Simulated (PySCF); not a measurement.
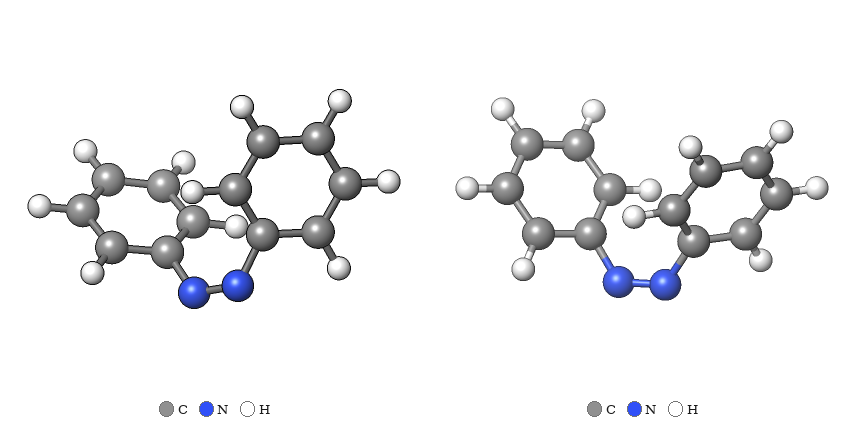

Both panels show the same species.

Give the formula.

Answer. C12H10N2, 24 atoms: 12 carbon, 10 hydrogen and 2 nitrogen.

What is its SMILES?

Answer. c1ccc(/N=N\c2ccccc2)cc1

Which point group does it belong to?

Answer. C2.

How many bonds of each kind are drawn?

Answer. 12 C–C, 10 C–H, 2 C–N, 1 N–N.

More results for the same structure follow; atom numbers are the same in all pictures, views and colours differ. Computed geometry: PBE0-D3(BJ)/def2-SVP optimisation. No frequency run is at hand to confirm it as a minimum.

## Shape

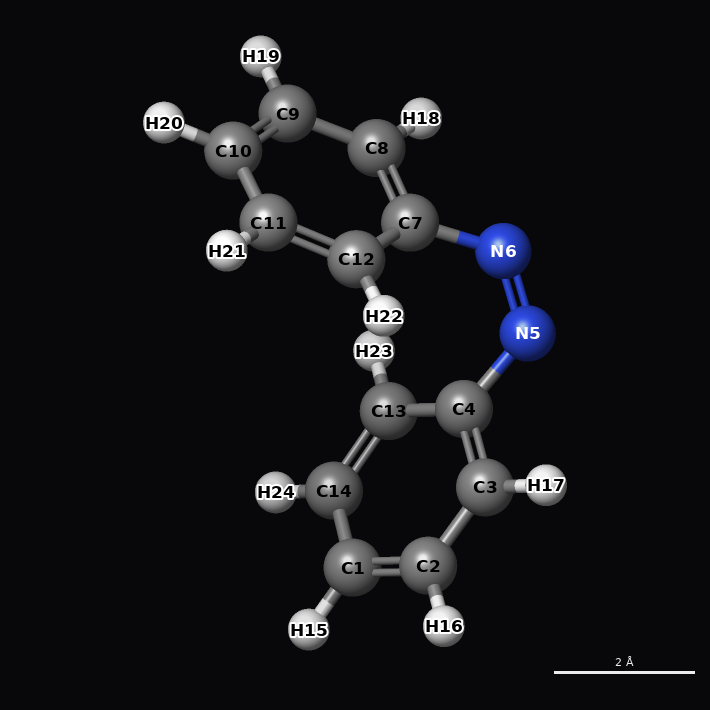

The atoms are numbered. No frequency run is at hand to confirm it as a minimum.

What is the geometry at C1?

Answer. C1 has 3 neighbours (C2 at 1.40, C14 at 1.40, H15 at 1.09 Å); the arrangement is trigonal planar.

What is the geometry at C4?

Answer. C4 has 3 neighbours (C3 at 1.40, N5 at 1.42, C13 at 1.40 Å); the arrangement is trigonal planar.

What is the geometry at C11?

Answer. C11 has 3 neighbours (C10 at 1.40, C12 at 1.39, H21 at 1.09 Å); the arrangement is trigonal planar.

How are the neighbours of atom 12 arranged?

Answer. C12 has 3 neighbours (C7 at 1.40, C11 at 1.39, H22 at 1.09 Å); the arrangement is trigonal planar.

What is the dihedral angle C9–C10–C11–C12?

Answer. 2° in size, that is syn (eclipsed).

## NMR shielding

The questions are on isotropic NMR shieldings of the H atoms. No frequency run is at hand to confirm it as a minimum. Method: GIAO PBE0/pcSseg-1 NMR shielding, non-relativistic, gas phase (PySCF 2.14.0).

List the isotropic NMR shieldings of the H atoms.

```tsv
atom	σ (ppm)
H15	24.04
H16	23.59
H17	23.39
H18	23.39
H19	23.59
H20	24.04
H21	24.21
H22	25.33
H23	25.33
H24	24.21
```

## Levels of theory compared

No frequency run is at hand to confirm it as a minimum. Program: PySCF 2.14.0.

Tabulate HOMO–LUMO gap (eV), dipole (D) at these levels: B3LYP/pcJ-1; B3LYP/pcSseg-1; PBE0/def2-SVPD; PBE0/pcSseg-1.

| level | HOMO–LUMO gap (eV) | dipole (D) |
| --- | --- | --- |
| B3LYP/pcJ-1 | 3.72 | 3.39 |
| B3LYP/pcSseg-1 | 3.72 | 3.35 |
| PBE0/def2-SVPD | 4.09 | 3.24 |
| PBE0/pcSseg-1 | 4.14 | 3.41 |

## Ring current

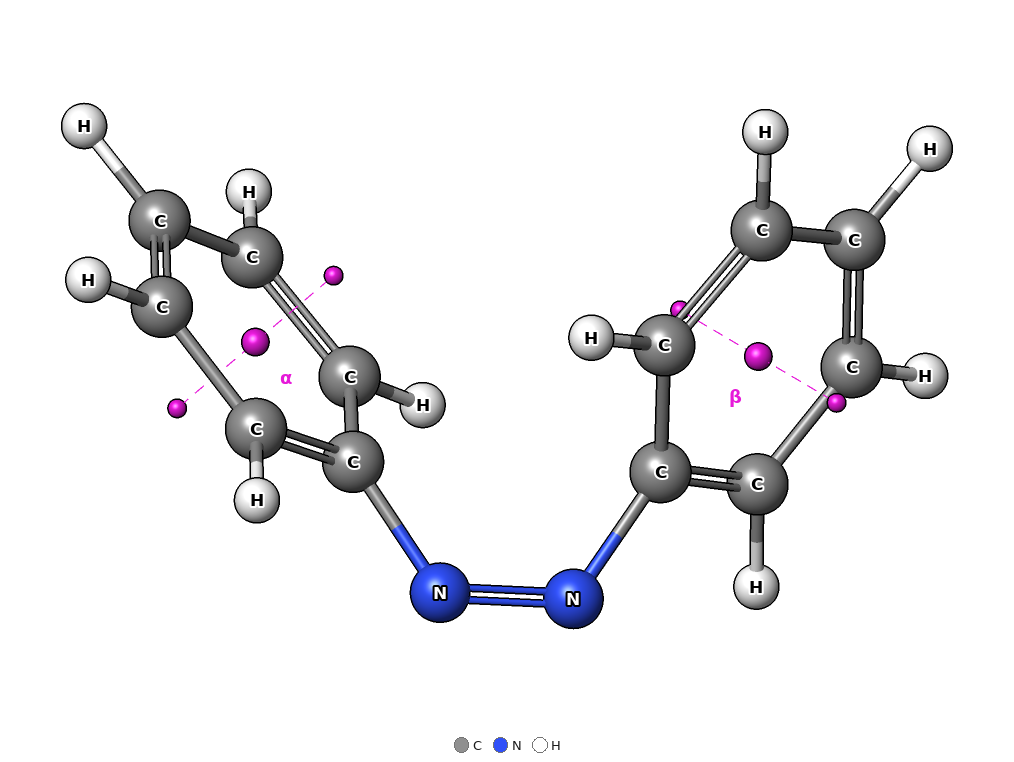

The small points mark where nucleus-independent chemical shifts (NICS) were computed: at the centre of each lettered ring and 1 Å above and below it. No frequency run is at hand to confirm it as a minimum. Method: GIAO PBE0/pcSseg-1 NMR shielding, non-relativistic, gas phase (PySCF 2.14.0).

Give NICS(0), NICS(1) and the out-of-plane component NICS(1)zz for each ring (means of the two sides).

```csv
ring,members,NICS(0),NICS(1),NICS(1)zz
α,C6,−8.7,−10.6,−27.6
β,C6,−8.7,−10.6,−27.6
```

Values in ppm.

What do the values say about the ring currents?

Answer. Ring α: diatropic, as in an aromatic ring. Ring β: diatropic, as in an aromatic ring. NICS is one index among several.

Wall times with 24 atoms in the input: B3LYP/pcSseg-1 NMR shielding, 48 s; PBE0/pcSseg-1 NMR shielding, 58 s; TDDFT PBE0/def2-SVPD, 95 s; B3LYP/pcJ-1 indirect spin-spin coupling, 2.4 min; PBE0-D3(BJ)/def2-SVP geometry optimisation, 3.2 min. They ran on 2 threads of Intel Xeon Platinum 8488C. This isn't a like-for-like benchmark. The hosts were shared with other jobs, which can slow a run.
